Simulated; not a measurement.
# PdPtSe4: single-point calculation

- system: PdPtSe4 (12 atoms in the cell)
- method: DFT PBE, scalar-relativistic, plane waves, PAW, no spin polarisation

The structure was made by a generator, so it may or may not be a known phase. Figures and captions count atoms from 1; the log counts them from 0 in places.

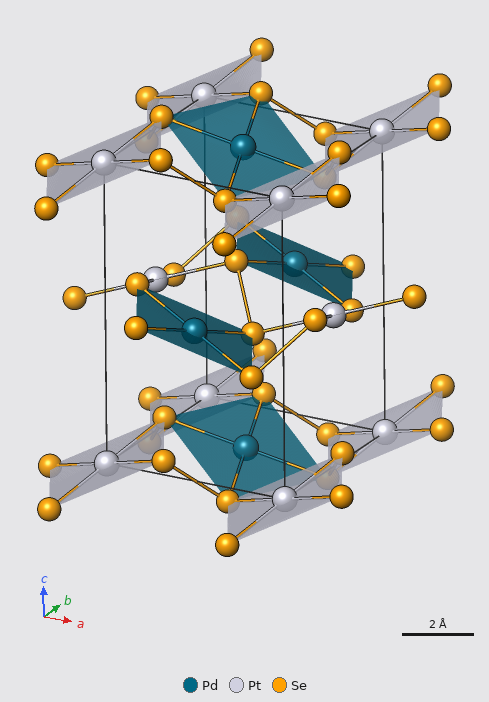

*The structure as given in the input (polyhedral view of the cell of the calculation, seen at an oblique angle; polyhedra are completed across the faces of the cell). An atom can appear more than once, as a periodic image.*

**Key numbers**

- outcome: converged
- space group (tolerance 0.01 Å): P2₁/c (14)
- electrons treated: 200
- free energy: −82747.7465 eV
- Fermi energy: 8.787 eV
- gap on the k-point mesh: 1.10 eV
- pressure: 0.11 GPa
- largest force (length of the vector): 0.252 eV/Å
- hardware: 4 threads of Intel Xeon @ 2.90GHz (Ice Lake), 64 GiB of memory available, shared host
- wall time: 4.4 s (CPU time 14 s)
- peak memory: 1.1 GiB

**Remarks**

Spin–orbit coupling is left out, which matters for Pt.

**The input**
```yaml
crystal:
  lattice:
    - [5.7590067, 0.0, 0.0]
    - [0.0, 5.9198771, 0.0]
    - [-0.093147, 0.0, 9.1526591]
  atoms:
    - { symbol: Pd, position: [0.5, 0.0, 0.5] }
    - { symbol: Pd, position: [0.5, 0.5, 0.0] }
    - { symbol: Pt, position: [0.0, 0.5, 0.5] }
    - { symbol: Pt, position: [0.0, 0.0, 0.0] }
    - { symbol: Se, position: [0.387839, 0.879962, 0.08082] }
    - { symbol: Se, position: [0.888173, 0.621622, 0.918492] }
    - { symbol: Se, position: [0.612161, 0.379962, 0.41918] }
    - { symbol: Se, position: [0.111827, 0.121622, 0.581508] }
    - { symbol: Se, position: [0.888173, 0.878378, 0.418492] }
    - { symbol: Se, position: [0.387839, 0.620038, 0.58082] }
    - { symbol: Se, position: [0.111827, 0.378378, 0.081508] }
    - { symbol: Se, position: [0.612161, 0.120038, 0.91918] }
basis:
  ecutwfc: 420
kpoints:
  mp_grid: { grid: [2, 2, 2] }
hamiltonian:
  xc: pbe
scf:
  occupations: { method: gaussian, width: 0.1 }
  lower_state_search: "off"
output:
  forces: true
  stress: true
  eigenvalues: true
```

Command:
```bash
dft run input.yaml --threads 4 --pin off --max-ram 8192MiB --backend cpu --events-out ev --progress --plain --runs-dir out
```

**Log**
```
Engine: dft, x86_64-unknown-linux-gnu
Pseudopotentials: kind: paw
Pseudopotential: Pd, paw, valence charge 18, recommended cutoff 420 eV (normal), Pd.paw
Pseudopotential: Pt, paw, valence charge 18, recommended cutoff 420 eV (normal), Pt.paw
Pseudopotential: Se, paw, valence charge 16, recommended cutoff 420 eV (normal), Se.paw
Functional definition: PBE
  parameter kappa = 0.804
  parameter beta = 0.06672455060314922
  exchange = pbe_x(kappa = kappa, mu = beta*pi^2/3)
  correlation = pbe_c(beta = beta)
Crystal: 12 atoms, lattice volume = 312.038 Å³
Basis set: ecut = 420 eV, 6099 PW (Γ), exchange–correlation on 80×80×128 points (8 copies of the dense FFT grid, shifted against one another)
Bands: 120, of which v1, the nominal top of the filled ones, is band 100 counted from 1 (99 counted from 0)
Symmetry: 4 space group operations
Space group: P21/c (ITA 14), of the structure as read, at distance tolerance 6.8e-5 Å
k-points: 8
Non-local potential: Pd, projectors of the file, l = 0: 2, l = 1: 2, l = 2: 2, l = 3: 1
Non-local potential: Pt, projectors of the file, l = 0: 3, l = 1: 2, l = 2: 2, l = 3: 1
Non-local potential: Se, projectors of the file, l = 0: 2, l = 1: 2, l = 2: 3, l = 3: 1
PAW form: soft (Blöchl's): semilocal exchange-correlation on the pseudo side does not see the compensation charge
PAW one-centre angular grid: Pd, 590 points (default); XC on 64 Gauss nodes
PAW one-centre angular grid: Pt, 590 points (default); XC on 64 Gauss nodes
PAW one-centre angular grid: Se, 590 points (default); XC on 64 Gauss nodes
Initial density: superposition of atomic densities (neutral atoms: chi_scale 0, normalization atom), corrected by the library's trained network
Initial wavefunctions: pseudopotential atomic-orbital guess
Functional: x = pbe(κ = 0.804, μ = 0.2195149727645171), c = pbe(β = 0.06672455060314922)
SCF iter   1: F=—  HF=-82747.753711 eV  |F-HF|=—  |Δ(HF+E_count)|=         —  Δρ=4.76e-3  dr2=6.59e-2  ethr=1.77e-3  ⟨swp⟩=5.5  Hψ=3353  notcnv=0  defer=20
preconditioner: auto → Resta (q_TF=auto, 2.533 Å⁻¹)  ε∞=5.6  [insulator: Δε(μ)=1.149 eV  Ē_g=9.234 eV  σ=0.100 eV  W_gap=1.00  n_scr=94 (ndim 8)  ℏωp=19.7 eV  f_vac=0.186  D(μ)=0.00/eV (n_scr^D=0)  ε∞_Penn≈5.6]
SCF iter   2: F=—  HF=-82747.748366 eV  |F-HF|=—  |Δ(HF+E_count)|=   5.34e-3  Δρ=2.46e-3  dr2=1.61e-2  ethr=3.30e-5  ⟨swp⟩=2.4  Hψ=1643  notcnv=0  defer=22
SCF iter   3: F=—  HF=-82747.746637 eV  |F-HF|=—  |Δ(HF+E_count)|=   1.73e-3  Δρ=1.28e-3  dr2=4.30e-3  ethr=8.03e-6  ⟨swp⟩=2.0  Hψ=1556  notcnv=0
automatic band count: iteration 3 solves 116 bands in place of 120: the levels show a gap, and the empty bands left out lie too high to hold charge; the band table lists the bands solved (type scf.n_extra_bands for more)
SCF iter   4: F=—  HF=-82747.746470 eV  |F-HF|=—  |Δ(HF+E_count)|=   1.67e-4  Δρ=2.29e-4  dr2=1.59e-4  ethr=2.15e-6  ⟨swp⟩=2.0  Hψ=1206  notcnv=0
SCF iter   5: F=—  HF=-82747.746580 eV  |F-HF|=—  |Δ(HF+E_count)|=   1.10e-4  Δρ=1.01e-4  dr2=4.65e-5  ethr=7.95e-8  ⟨swp⟩=2.0  Hψ=1214  notcnv=0
SCF iter   6: F=—  HF=-82747.746528 eV  |F-HF|=—  |Δ(HF+E_count)|=   5.22e-5  Δρ=4.02e-5  dr2=6.48e-6  ethr=2.33e-8  ⟨swp⟩=2.0  Hψ=1628  notcnv=0
SCF iter   7: F=—  HF=-82747.746532 eV  |F-HF|=—  |Δ(HF+E_count)|=   3.63e-6  Δρ=1.23e-5  dr2=5.86e-7  ethr=3.24e-9  ⟨swp⟩=2.0  Hψ=1150  notcnv=0
SCF iter   8: F=-82747.746533 eV  HF=-82747.746532 eV  |F-HF|=3.29e-8  |Δ(HF+E_count)|=   9.43e-7  Δρ=3.16e-6  dr2=4.72e-8  ethr=5.00e-11  ⟨swp⟩=8.6  Hψ=3962  notcnv=0
SCF 1 converged in 8 iterations: F = -82747.746533 eV  dr2 = 4.72e-8
  greatest PAW one-centre occupation: 1.000 electrons in one spin orbital (limit 2), on the Pt atom at site 3 (counted from 0), in its partial waves of l = 0
SCF converged after 8 iterations
Free energy (F): -82747.746533 eV
Harris-Foulkes:  -82747.746532 eV  (|F-HF|=3.29e-8)
Internal energy: -82747.746533 eV  (E = F + TS)
E sigma→0 (E₀):  -82747.746533 eV
Fermi energy:    8.787470 eV
--- Per-component energies (eV) ---
  E_band       = -4565.066940
  E_kinetic    = 3244.326041
  E_local      = -33056.610132  (includes V_loc(G=0)·N_el)
  E_nonlocal   = -3920.733849
  E_hartree    = 15238.086322
  E_xc         = -1689.554710
  E_vxc        = -1807.353055  (∫ρ·V_xc dr)
  E_paw        = -41707.855779  (= ΣΔE_a)
  E_vpaw       = 499.115076  (= ΣTr[D̂ρ^β])
  E_aug_tail   = -0.003808  (compensation charges beyond the density's cutoff)
  E_ewald      = -20855.400617
  E_smearing   = -0.000000  (= −TS)
  E_closure    = 0.000000  (closes the sum)
  Σ components = -82747.746533   (vs F -82747.746533, Δ=0.00e0)
--- Forces (eV/Å), atoms counted from 1 ---
  atom   1  Pd     0.00000000     0.00000000    -0.00000000
  atom   2  Pd     0.00000000     0.00000000     0.00000000
  atom   3  Pt     0.00000000     0.00000000     0.00000000
  atom   4  Pt    -0.00000000     0.00000000     0.00000000
  atom   5  Se     0.06057631    -0.08499737     0.22895863
  atom   6  Se    -0.04805541     0.02264243    -0.23360363
  atom   7  Se    -0.06057631    -0.08499737    -0.22895863
  atom   8  Se     0.04805541     0.02264243     0.23360363
  atom   9  Se    -0.04805541    -0.02264243    -0.23360363
  atom  10  Se     0.06057631     0.08499737     0.22895863
  atom  11  Se     0.04805541    -0.02264243     0.23360363
  atom  12  Se    -0.06057631     0.08499737    -0.22895863
  max |Σ_I F_I| component: 2.78e-17 eV/Å
--- Stress (GPa, compression-positive) ---
       -0.458313       0.000000       0.177725
        0.000000      -0.108158      -0.000000
        0.177723      -0.000000       0.881577
  P = ⅓ Tr σ = 0.1050 GPa (1.050 kbar)
--- Band table (eV; the first three rows and the last of 8) ---
  k-point 0: bands = ["-89.5352", "-89.5352", "-75.8929", "-75.8929", "-44.0840", "-44.0840", "-44.0228", "-44.0228", "-43.2484", "-43.2484", "-41.9038", "-41.9037", "-41.8604", "-41.8604", "-41.1421", "-41.1421", "-39.9514", "-39.9514", "-39.9479", "-39.9479", "-39.9032", "-39.9032", "-39.8990", "-39.8990", "-39.8912", "-39.8912", "-39.8882", "-39.8882", "-39.8858", "-39.8858", "-39.8818", "-39.8818", "-39.8385", "-39.8384", "-39.8361", "-39.8361", "-39.8234", "-39.8234", "-39.8212", "-39.8212", "-39.7231", "-39.7231", "-39.7195", "-39.7194", "-39.7174", "-39.7174", "-39.7143", "-39.7142", "-39.7139", "-39.7139", "-39.7108", "-39.7108", "-39.7100", "-39.7100", "-39.7068", "-39.7068", "-6.7275", "-6.6119", "-5.7522", "-5.7363", "-3.8220", "-3.6802", "-3.4401", "-3.3639", "2.1391", "2.2253", "3.0336", "3.0367", "3.2592", "3.2821", "3.6468", "3.6826", "4.0049", "4.1404", "4.2090", "4.2998", "4.8033", "4.9502", "5.1263", "5.2629", "5.4485", "5.6672", "5.6768", "5.7111", "5.7511", "5.8191", "6.0301", "6.1126", "6.1323", "6.1891", "6.1970", "6.2564", "6.6456", "6.9250", "6.9499", "7.0516", "7.4694", "7.5677", "7.6330", "8.2388", "9.8384", "9.8555", "10.0709", "10.1381", "10.1391", "10.1472", "11.1827", "11.6319", "12.3866", "12.6876", "13.0731", "13.0998", "13.6122", "14.0266", "14.0962", "15.4124"]
  k-point 1: bands = ["-89.5352", "-89.5352", "-75.8929", "-75.8929", "-44.0840", "-44.0840", "-44.0228", "-44.0228", "-43.2484", "-43.2484", "-41.9037", "-41.9037", "-41.8604", "-41.8604", "-41.1421", "-41.1421", "-39.9514", "-39.9514", "-39.9479", "-39.9479", "-39.9032", "-39.9032", "-39.8990", "-39.8990", "-39.8912", "-39.8912", "-39.8882", "-39.8882", "-39.8858", "-39.8858", "-39.8818", "-39.8818", "-39.8384", "-39.8384", "-39.8361", "-39.8361", "-39.8234", "-39.8234", "-39.8212", "-39.8212", "-39.7231", "-39.7231", "-39.7194", "-39.7194", "-39.7174", "-39.7174", "-39.7143", "-39.7143", "-39.7139", "-39.7139", "-39.7108", "-39.7108", "-39.7100", "-39.7100", "-39.7068", "-39.7068", "-6.6712", "-6.6712", "-5.7442", "-5.7442", "-3.7492", "-3.7492", "-3.4026", "-3.4026", "2.1819", "2.1819", "3.0324", "3.0324", "3.2602", "3.2602", "3.6153", "3.6153", "4.1002", "4.1002", "4.3019", "4.3019", "4.9601", "4.9601", "5.0789", "5.0789", "5.6445", "5.6445", "5.6894", "5.6894", "5.7950", "5.7950", "5.8681", "5.8681", "6.2080", "6.2080", "6.2329", "6.2329", "6.9622", "6.9622", "7.1894", "7.1894", "7.3598", "7.3598", "7.8071", "7.8071", "9.7581", "9.7581", "10.0146", "10.0146", "10.0601", "10.0601", "11.4483", "11.4483", "12.8876", "12.8876", "13.0732", "13.0732", "13.8265", "13.8265", "14.4111", "14.4111"]
  k-point 2: bands = ["-89.5352", "-89.5352", "-75.8929", "-75.8929", "-44.0840", "-44.0840", "-44.0228", "-44.0228", "-43.2484", "-43.2484", "-41.9037", "-41.9037", "-41.8605", "-41.8605", "-41.1421", "-41.1421", "-39.9504", "-39.9504", "-39.9471", "-39.9471", "-39.9041", "-39.9041", "-39.8997", "-39.8997", "-39.8919", "-39.8919", "-39.8890", "-39.8890", "-39.8850", "-39.8850", "-39.8811", "-39.8811", "-39.8388", "-39.8388", "-39.8364", "-39.8364", "-39.8232", "-39.8232", "-39.8211", "-39.8211", "-39.7207", "-39.7207", "-39.7201", "-39.7201", "-39.7178", "-39.7178", "-39.7157", "-39.7157", "-39.7134", "-39.7134", "-39.7105", "-39.7105", "-39.7101", "-39.7101", "-39.7072", "-39.7072", "-6.1813", "-6.1813", "-6.0516", "-6.0516", "-3.8912", "-3.8912", "-3.7427", "-3.7427", "2.3848", "2.3848", "2.7343", "2.7343", "3.4267", "3.4267", "3.7879", "3.7879", "4.2685", "4.2685", "4.4314", "4.4314", "4.6505", "4.6505", "4.8350", "4.8350", "5.0452", "5.0452", "5.2369", "5.2369", "6.4390", "6.4390", "6.5974", "6.5974", "6.7451", "6.7451", "6.8002", "6.8002", "6.8833", "6.8833", "7.0538", "7.0538", "7.7776", "7.7776", "8.0425", "8.0425", "9.5781", "9.5781", "9.9111", "9.9111", "10.1835", "10.1835", "10.6141", "10.6141", "12.1834", "12.1834", "13.1602", "13.1602", "13.7623", "13.7623", "14.1916", "14.1916"]
  k-point 7: bands = ["-89.5352", "-89.5352", "-75.8929", "-75.8929", "-44.0840", "-44.0840", "-44.0228", "-44.0228", "-43.2484", "-43.2484", "-41.9038", "-41.9038", "-41.8605", "-41.8605", "-41.1420", "-41.1420", "-39.9494", "-39.9494", "-39.9460", "-39.9460", "-39.9044", "-39.9044", "-39.9000", "-39.9000", "-39.8930", "-39.8930", "-39.8901", "-39.8901", "-39.8846", "-39.8846", "-39.8807", "-39.8807", "-39.8390", "-39.8390", "-39.8366", "-39.8366", "-39.8231", "-39.8231", "-39.8210", "-39.8210", "-39.7216", "-39.7216", "-39.7189", "-39.7189", "-39.7180", "-39.7180", "-39.7154", "-39.7154", "-39.7131", "-39.7131", "-39.7110", "-39.7110", "-39.7097", "-39.7097", "-39.7077", "-39.7077", "-5.9225", "-5.9225", "-5.9150", "-5.9150", "-4.2018", "-4.2018", "-4.0628", "-4.0628", "2.2078", "2.2078", "2.3093", "2.3093", "3.7732", "3.7732", "3.8960", "3.8960", "3.9034", "3.9034", "3.9668", "3.9668", "5.3604", "5.3604", "5.4437", "5.4437", "6.1107", "6.1107", "6.1330", "6.1330", "6.3528", "6.3528", "6.4041", "6.4041", "6.4056", "6.4056", "6.5099", "6.5099", "6.8396", "6.8396", "7.0334", "7.0334", "7.1839", "7.1839", "7.2489", "7.2489", "9.4041", "9.4041", "9.9482", "9.9482", "10.8795", "10.8795", "11.0277", "11.0277", "12.9471", "12.9471", "13.0618", "13.0618", "13.5881", "13.5881", "14.5609", "14.5609"]
```

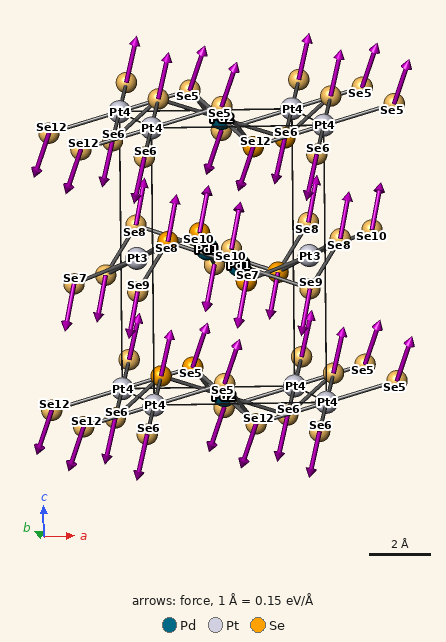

*Forces on the atoms as pink arrows (ball-and-stick view of the cell of the calculation, seen at an oblique angle; neighbours outside the cell are drawn fainter; atoms are numbered from 1 in the order of the input).*

The largest act on Se5, Se7, Se10, Se12 (0.25 eV/Å); Se6, Se8, Se9, Se11 (0.24 eV/Å). The geometry is not a stationary point of this energy.
